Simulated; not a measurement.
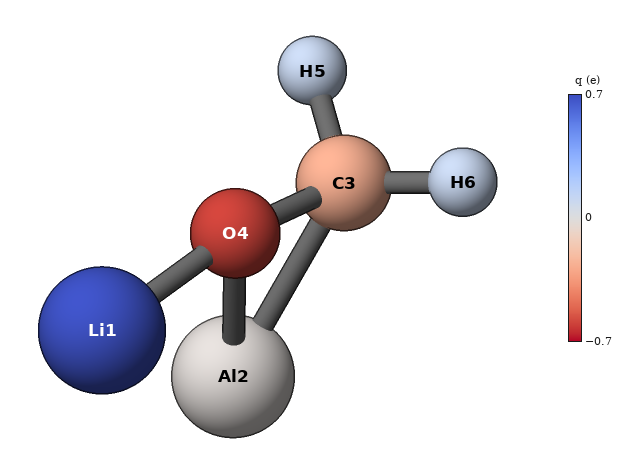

Atoms are coloured by their Mulliken charges. Computed geometry: PBE0-D4/def2-TZVP optimisation. No frequency run is at hand to confirm it as a minimum. Properties computed with RKS PBE0-D4/def2-TZVP.

Give the Mulliken charges atom by atom.

| atom | value (e) |
| --- | --- |
| Li1 | 0.67 |
| Al2 | −0.02 |
| C3 | −0.26 |
| O4 | −0.59 |
| H5 | 0.10 |
| H6 | 0.10 |

Mulliken values depend strongly on the basis set and can even reverse the polarity of a bond.

Cost: the PBE0-D4/def2-TZVP run behind this (6 atoms in its input) took 15 s (wall time) on 2 threads of Arm Neoverse V1. The host was shared with other jobs. The program was a development build.
